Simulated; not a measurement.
# The band structure of GeS₂

A single layer of GeS₂ with a hexagonal cell, 2.8 Å from its lowest to its highest nuclei; a = 3.368 Å in the plane. These bands were computed with LDA (a plane-wave cutoff of 420 eV and 6 × 6 × 1 k-points). Dots are the computed points. Zero is the top of the valence band.

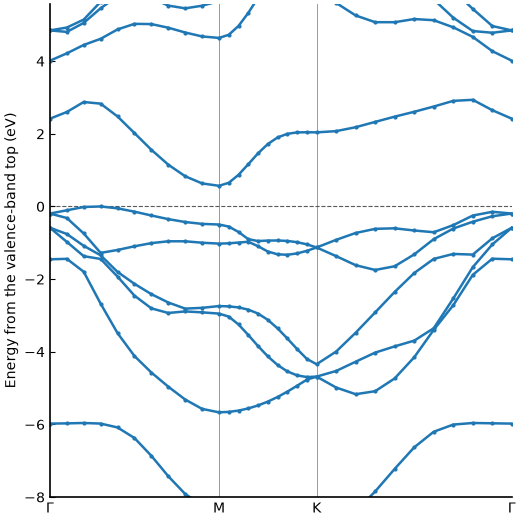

Along this path the valence-band top lies between Γ and M (about 30 % of the way from Γ) and the conduction-band bottom at M. The gap between them is 0.57 eV and indirect; the smallest vertical gap is 1.07 eV, at M. The top valence bands (5 of them) reach down to −5.7 eV. LDA as a rule gives too small a gap, so the measured one is probably larger. Spin–orbit coupling isn't included.

| point | highest filled (eV) | lowest empty (eV) | difference (eV) |
| --- | --- | --- | --- |
| Γ | −0.19 | 2.42 | 2.61 |
| M | −0.50 | 0.57 | 1.07 |
| K | −1.13 | 2.04 | 3.17 |

Measured cost: 1.8 s on 4 threads of Arm Neoverse V1, shared host (SCF and bands, LDA, GeS2, 3 atoms, k-mesh 6×6×1, cutoff 420 eV).
